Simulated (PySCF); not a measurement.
# C₈H₁₂O₃: what the fields show

Input file:

```
{"job": {"xc": "PBE0", "basis": "6-31G*", "kind": "nmr", "pop": true}, "charge": 0, "multiplicity": 1}
C      3.813270     0.118394     0.198770
C      2.517798    -0.079061    -0.540966
O      2.405195    -0.584524    -1.626803
O      1.489989     0.394033     0.170862
C      0.182636     0.254220    -0.394752
C     -0.750105     1.239579     0.298447
C     -2.167809     1.045402    -0.228804
C     -2.727884    -0.304175     0.222749
C     -1.730027    -1.431963     0.042630
O     -0.743308    -1.581678     1.026095
C     -0.314184    -1.170456    -0.238534
H      4.643560    -0.186080    -0.430461
H      3.796475    -0.481399     1.105678
H      3.916062     1.161863     0.484220
H      0.251418     0.466015    -1.471879
H     -0.716216     1.050204     1.372270
H     -0.399356     2.255182     0.114112
H     -2.814378     1.845112     0.134264
H     -2.153962     1.091628    -1.320220
H     -2.988324    -0.254685     1.282478
H     -3.634044    -0.538313    -0.336841
H     -2.145071    -2.373775    -0.310173
H      0.263512    -1.908539    -0.790258
```

Command:

```sh
OMP_NUM_THREADS=1 python ens_run.py task.json out
```

Geometry: GFN2-xTB.

These are results of PBE0/6-31G*, SCF density, gas phase, non-relativistic (PySCF 2.14.0), not measurements.

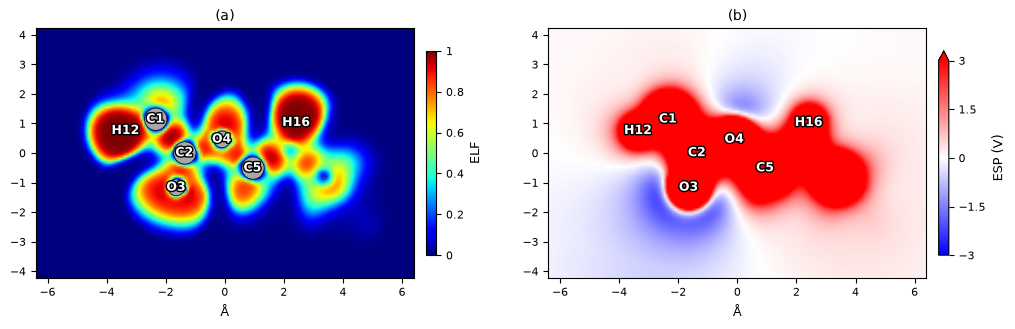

Figure 1. (a) ELF; (b) electrostatic potential on the plane of atoms C1, C2 and O3. Grey discs cover the atomic cores in the ELF map.

> Describe what can be read from this map.

- The plane passes through C, O and H nuclei.
- C–O (1.20 Å): the ELF peaks at about 0.85 between the atoms (a multiple bond).
- C–H (1.09 Å): the ELF climbs to about 1 towards the hydrogen, as it does in any bond to H (an ordinary covalent bond to hydrogen).
- C–O (1.34 Å): the ELF peaks at about 0.85 between the atoms: a polar covalent bond.
- C–C (1.50 Å): the ELF peaks at about 0.95 between the atoms: a covalent bond.
- The ELF also peaks beside O3 and O4, away from the bonds: lone-pair regions.
- In this plane, outside the dense part of the molecule, the potential is most negative (−2.1 V) near O3.

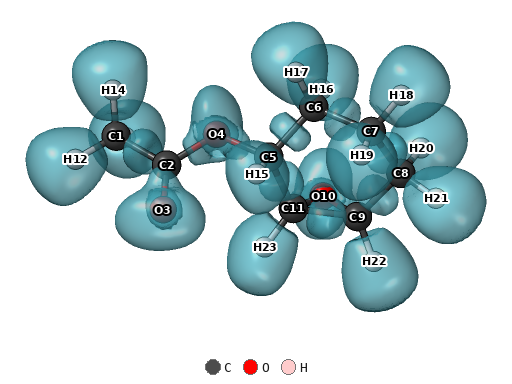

Figure 2. Isosurface of the electron localisation function at 0.75 (cyan), seen at a tilt. Core shells and regions of very low density are left out.

> Identify the bonds, lone pairs and shells in this picture.

At this value the surface marks out seven regions between bonded C–C atoms (shared pairs), twelve regions around hydrogen nuclei and three regions on O in which the atom's valence shell and bonds are merged. Profiles from the grid: C–C (1.47 Å): the ELF peaks at about 0.85 between the atoms (localised, covalent bonding).

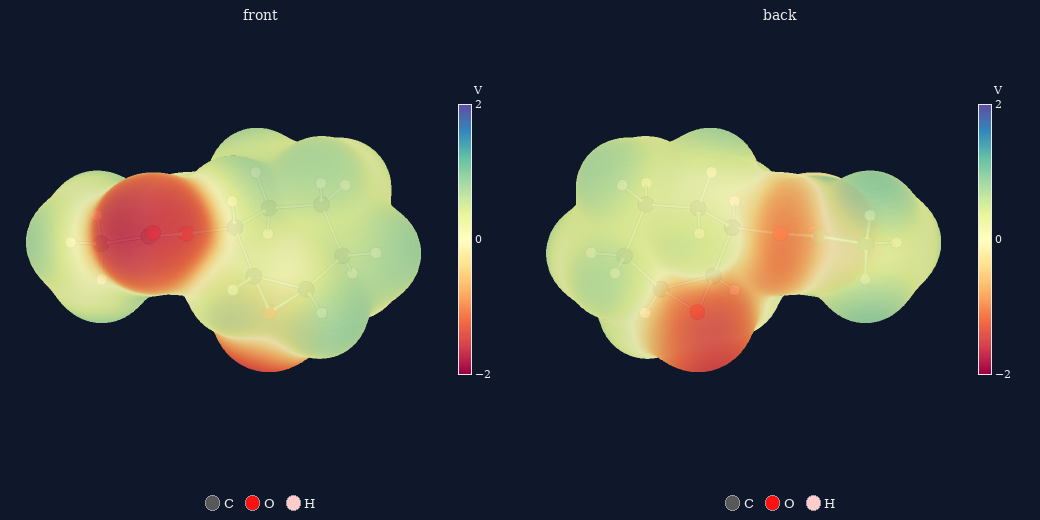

Figure 3. The molecular electrostatic potential painted on the density surface at 0.002 e/bohr³, seen from the front and from behind; red is negative and blue positive.

> Where is the surface potential most negative and most positive?

The most negative region (about −1.7 V, or −39 kcal/mol for a unit charge) lies over O3, the most positive (about +0.9 V, or +21 kcal/mol for a unit charge) over H13, H14 and H22. O3 is a likely acceptor of a hydrogen bond.

> How polar is the molecule by this calculation?

Its dipole moment is 1.85 D.

The PBE0/6-31G* NMR shielding run behind this (23 atoms in its input) needed 45 s of wall time on one thread of Arm Neoverse V1, with a peak memory of 0.97 GiB. The host was shared with other jobs.
